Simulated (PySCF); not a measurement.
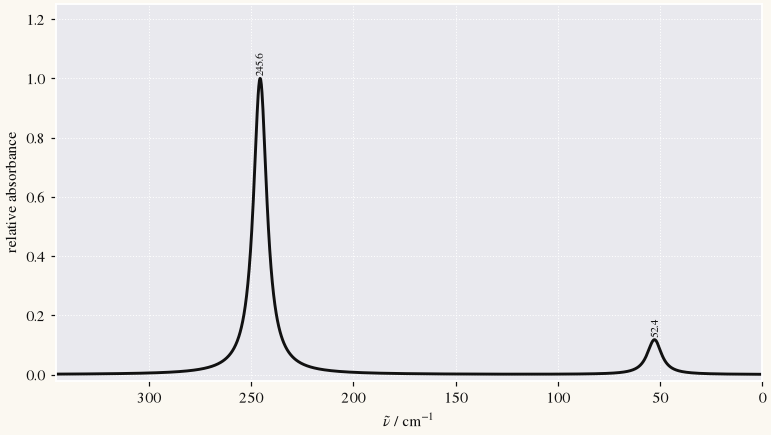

IR spectrum of PbBr₃⁺, singlet, at a minimum, with Pb as the central atom. Unscaled harmonic wavenumbers and double-harmonic intensities, PBE/def2-SVP (ECP) with PySCF 2.14.0, isolated molecule. Structures are the lowest points that the searches found. Degenerate modes count as one line, with their intensities summed. Lorentzian lines of 8 cm⁻¹ full width. Close modes add up in the curve.

Q: What symmetry does the computed molecule have?

A: The calculation gave D3h. Its 6 modes give 4 distinct wavenumbers, 3 with an intensity of 0.05 km/mol or more.
```
 cm⁻¹  km/mol  symmetry
 52.4     2.7   e' (×2)
 54.2     0.8      a2''
190.7     0.0       a1'
245.6    29.3   e' (×2)
```

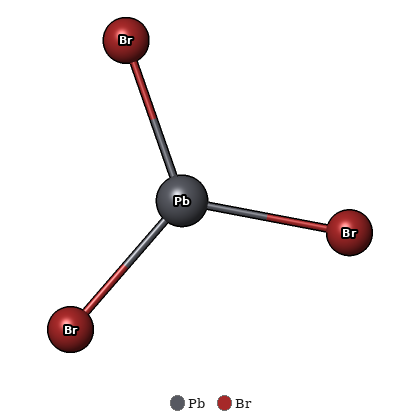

Note: spin-orbit coupling is left out, and with Pb it can shift these values; double-zeta basis on some or all atoms.

One of the runs behind this, made with PySCF (4 atoms in its input), took 61 s of wall time on 2 threads of Intel Xeon Platinum 8488C (Sapphire Rapids). The host was shared, so the time is rough.
